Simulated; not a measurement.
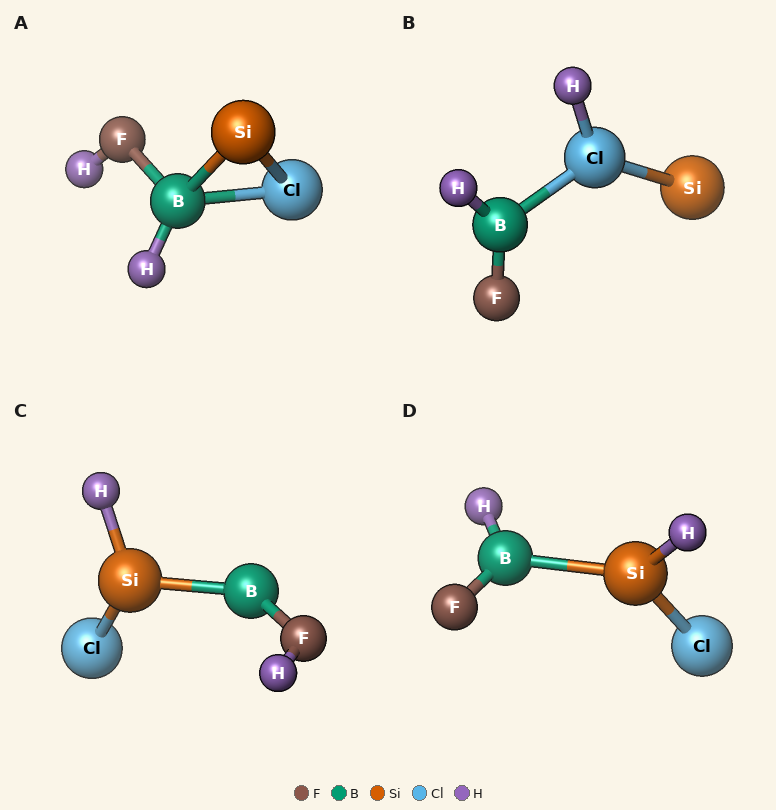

4 stationary structures of one formula. The species has charge +1 and is a spin singlet. Geometries: PBE0-D4/def2-TZVP. Electronic energies: RHF-CCSD(T) (frozen core)/def2-TZVPP, without zero-point energy. No frequency run is at hand to confirm each as a minimum.

Which is lowest in energy, and by how much?

D is lowest (C1); A lies 199.5 kJ/mol above it (C1), C lies 412.0 kJ/mol above it (C1), B lies 466.6 kJ/mol above it (Cs).

Time and hardware: 4 timed runs behind this (CCSD(T)/def2-TZVPP; inputs of 6 atoms) took 53 to 66 s of wall time each, on 2 threads of Arm Neoverse N1. The hosts were shared, so the times are rough. The program was a development build.
